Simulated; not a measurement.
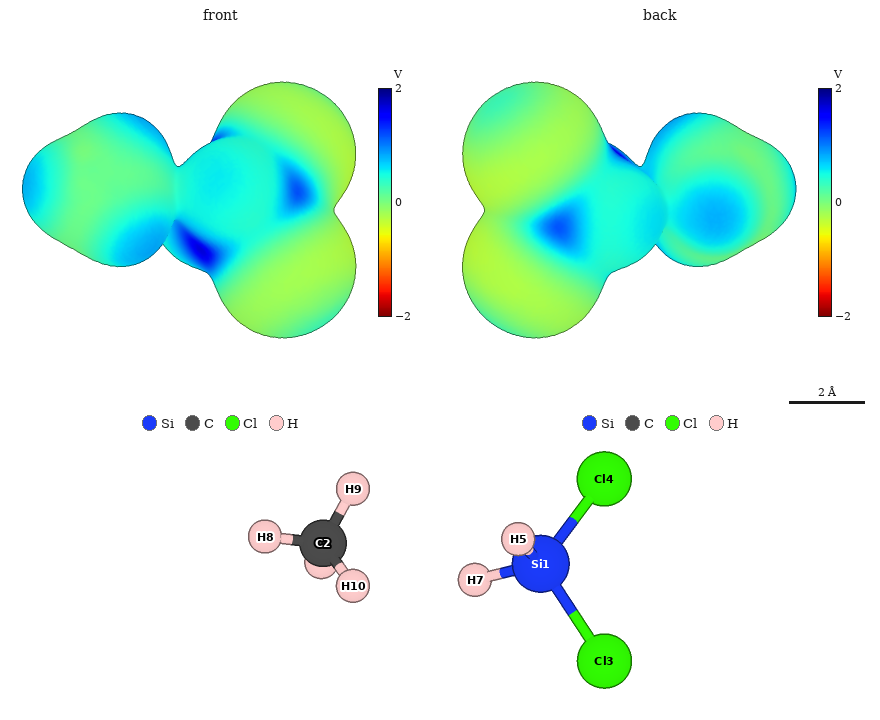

*Cl$_{2}$H$_{2}$Si···CH$_{4}$. The electrostatic potential painted on the density surface at 0.002 e/bohr³, seen from the front and from behind; the colour scale runs from red (negative) to blue (positive). The bare structure is drawn below in the same view.*

The product side of a reaction path; geometry: PBE0-D4/def2-TZVP.

Level of theory: RKS PBE0-D4/def2-TZVPP.

Input

```
crystal:
  periodic: [false, false, false]
  atoms:
    - {symbol: Si, position_ang: [-1.373849, 1.123167, -0.738855]}
    - {symbol: C, position_ang: [1.475622, -1.204814, 0.792012]}
    - {symbol: Cl, position_ang: [-2.421753, 0.724131, -2.444168]}
    - {symbol: Cl, position_ang: [-2.020385, 2.873951, 0.087056]}
    - {symbol: H, position_ang: [0.050872, 1.271413, -1.090485]}
    - {symbol: H, position_ang: [0.544669, -1.552936, 1.238711]}
    - {symbol: H, position_ang: [-1.618747, 0.034143, 0.225056]}
    - {symbol: H, position_ang: [2.304016, -1.803023, 1.170051]}
    - {symbol: H, position_ang: [1.637561, -0.158911, 1.052403]}
    - {symbol: H, position_ang: [1.421896, -1.307022, -0.291781]}
basis:
  gaussian: {orbitals: def2-TZVPP}
hamiltonian: {xc: pbe0, dispersion: d4}
output: {orbitals: {seedname: orbitals}}
```

Launched as:

```sh
dft run in.yaml --threads 4 --pin off --events-out ev --progress --plain --max-ram 9574MiB
```

Q: Where is the surface potential most negative and most positive?

A: The most negative region (about −0.3 V) lies over Cl3 and Cl4, the most positive (about +1.6 V, or +37 kcal/mol for a unit charge) over Si1. Cl3 shows a σ-hole: about +0.3 V at the tip opposite its bond, against about −0.2 V on its flanks. Cl4 shows a σ-hole: about +0.3 V at the tip opposite its bond, against about −0.2 V on its flanks.

Time and hardware: the PBE0-D4/def2-TZVPP run behind this (10 atoms in its input) took 1.1 s on 4 threads of AMD EPYC 9R45. The host was shared, and the program was a development build.
